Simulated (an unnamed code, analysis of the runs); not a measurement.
## (SiH2)2 chain with thiolate ends, between Au electrodes: current against bias, fitted and tested on a withheld row

System: (SiH2)2 chain with thiolate ends, between Au electrodes, 74 Au, 2 S, 2 Si and 4 H in the cell. Electrodes: Au; the apex atoms were set 8.830 Å apart; the free molecule is S[SiH2][SiH2]S. Cell as run: a = 8.825, b = 8.825, c = 30.109 Å, angles 90.0, 90.0, 60.0°, 82 atoms.

Method: DFT PBE, plane waves, PAW; relaxation of a junction, electrodes held but for their tips; Landauer integrals over the computed T(E), interpolated linearly between its energies (unnamed code). Semilocal functionals put a molecule's frontier levels too near the Fermi level, so conductances off resonance usually come out too high. The mesh of 4 × 4 points across the current is coarse: where the lead's channel count steps, T(E) can show bumps that belong to the mesh. The free region is short: held atoms still bear up to 0.4 eV/Å after a relaxation. Spin-orbit coupling is left out, which matters for the bands of heavy atoms.

Current from the zero-bias T(E). The two levels move by half the bias each and T(E) is held rigid.

The table, with one value held back:

```tsv
bias (V)	current (μA)
0	0.00
0.1	1.36
0.2	2.66
0.3	3.96
0.4	5.31
0.5	6.73
0.6	?
0.7	10.60
0.8	13.68
```

What current should the row at bias = 0.6 V hold? Fit a suitable law to the other rows.

**Law.** With a transmission fixed at zero bias and a window split evenly, the current is odd in the bias: the first term is the conductance and the next ones follow the change of the transmission across the window. In symbols, I = c1 V + c3 V³ + c5 V⁵, with current in μA.

**Fit.** Least squares on 7 rows gives c1 = 13.4816, c3 = -3.8631 and c5 = 14.8585.

```tsv
bias (V)	computed	fit	computed − fit
0.1	1.36	1.344	0.016
0.2	2.66	2.670	-0.010
0.3	3.96	3.976	-0.016
0.4	5.31	5.298	0.012
0.5	6.73	6.722	0.008
0.7	10.60	10.609	-0.009
0.8	13.68	13.676	0.004
```

In this fit the linear term is a conductance of 0.174 G₀ (G₀ = 77.48 μS).

**Prediction.** At bias = 0.6 V the law predicts 8.410 μA. The computed value is 8.38 μA, 0.030 below the prediction (0.4 % of it). The row lies between fitted rows, so this is an interpolation. The miss is 2.6 times the rms residual of the fit, 0.012.

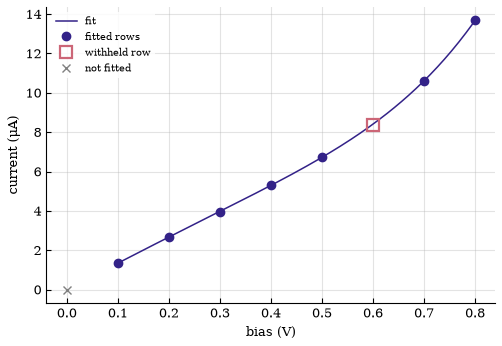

The rows, the fitted law and the withheld row.

Cost of the run (unnamed code, SCF, transmission and DOS, PBE, SiH2Au37S, 82 atoms, k-mesh 4×4×1, cutoff 420 eV): 2.8 min of wall time on 1 × NVIDIA GB200 (shared by up to 2 runs) with 16 threads of Arm Neoverse V2, shared host.

[Logs are printed without paths, hosts, clocks, repeated set-up lines and the standing remarks that a program may print on its own settings, such as how far it seeks lower states.]

[Hosts, paths, dates, database ids (printed as entryN), source tags and the programs' standing remarks are cut or masked in the printed files.]
